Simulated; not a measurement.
**Equilibrium of C2H3BrO + GaH2(OH) ⇌ C2H4O2 + GaH2Br at process temperatures**

Gas-phase species: C2H3BrO (acetyl bromide) `CC(=O)Br`, singlet; GaH2(OH), singlet; C2H4O2 (acetic acid) `CC(=O)O`, singlet; GaH2Br `[GaH2][Br]`, singlet. The partners trade Br for OH: C–Br and Ga–OH bonds give way to C–OH and Ga–Br.

The electronic reaction energy at CCSD(T)/def2-TZVPP is -107.0 kJ/mol. Shapes: PBE0-D4/def2-TZVP. Flexible molecules stand in one conformer, not always the lowest. Programs: an electronic-structure code. Enthalpy and entropy come from rigid-rotor, harmonic-oscillator sums on unscaled PBE0-D4/def2-TZVP wavenumbers, ideal gases at 1 bar. Symmetry numbers: C2H3BrO 1, GaH2(OH) 1, C2H4O2 1, GaH2Br 2. R = 8.3145 J/(mol K).

| T (K) | ΔH (kJ/mol) | ΔS (J/(mol K)) |
| --- | --- | --- |
| 500 | -102.8 | -8.5 |
| 700 | -103.8 | -10.3 |
| 900 | ? | ? |

**Question.** Work out ln K at 500 and 700 K, and from these estimate it at 900 K.

**Answer.** 
1. 500 K: ΔG = -102.8 − 500 × (-8.5)/1000 = -98.5 kJ/mol; ln K = −ΔG/RT = +23.69.
2. 700 K: ΔG = -103.8 − 700 × (-10.3)/1000 = -96.6 kJ/mol; ln K = −ΔG/RT = +16.60.
3. Slope against 1000/T: (+16.60 − (+23.69))/(1.4286 − 2.0000) = +12.41, that is −ΔH/R with ΔH near -103 kJ/mol.
4. 900 K: ln K = +23.69 + (+12.41) × (1.1111 − 2.0000) = +12.66.

The full sums give ΔH = -104.5 kJ/mol, ΔS = -11.1 J/(mol K), ΔG = -94.5 kJ/mol and ln K = +12.63 at 900 K, so the line is off by +0.03 in ln K; without rounding the miss is +0.03, from the change of ΔH with temperature. The products are favoured over this whole range. An error of 10 kJ/mol in the energy moves ln K by 1.3 at 900 K. Soft modes are treated as harmonic, which can err either way at these temperatures; the lowest are those of C2H3BrO (137 cm⁻¹), C2H4O2 (73 cm⁻¹). Other conformers aren't counted. Other reactions of these species are left aside. Relativity is left out for Br, Ga. Outer-core shells of Br, Ga are correlated, in sets that cover them unevenly.

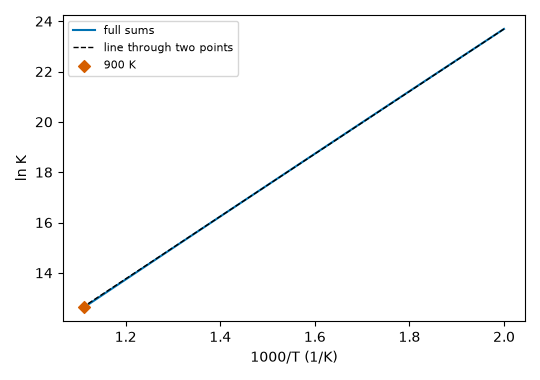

The van 't Hoff plot.

Wall time of the runs with 4 to 8 atoms in the input: CCSD(T)/def2-TZVPP single point (4 runs), 9.5 to 32 s each; PBE0-D4/def2-TZVP vibrational analysis (4 runs), 30 to 75 s each. They ran on 2 to 4 threads of Intel Xeon Platinum 8375C (where recorded). Launch command of the longest: `dft run in.yaml --threads 2 --pin off --events-out ev --progress --plain --max-ram 32768MiB --backend cpu`. Each time covers all that its run computed. Some hosts were shared, and the program was a development build.
